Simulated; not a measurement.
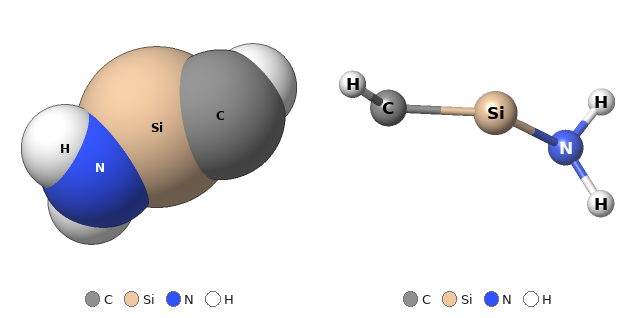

Two views of one molecule.

Computed geometry: PBE-D4/def2-SVP optimisation. No frequency run is at hand to confirm it as a minimum.

Count the atoms of each element.

CH₃NSi, 6 atoms: 1 carbon, 3 hydrogen, 1 nitrogen and 1 silicon.

Count the bonded pairs by element.

2 N–H, 1 C–Si, 1 N–Si, 1 C–H. Sticks follow a distance rule.

The run behind this (6 atoms in its input) took 11 s on 2 threads of Arm Neoverse V2. The host was shared, and the program was a development build.
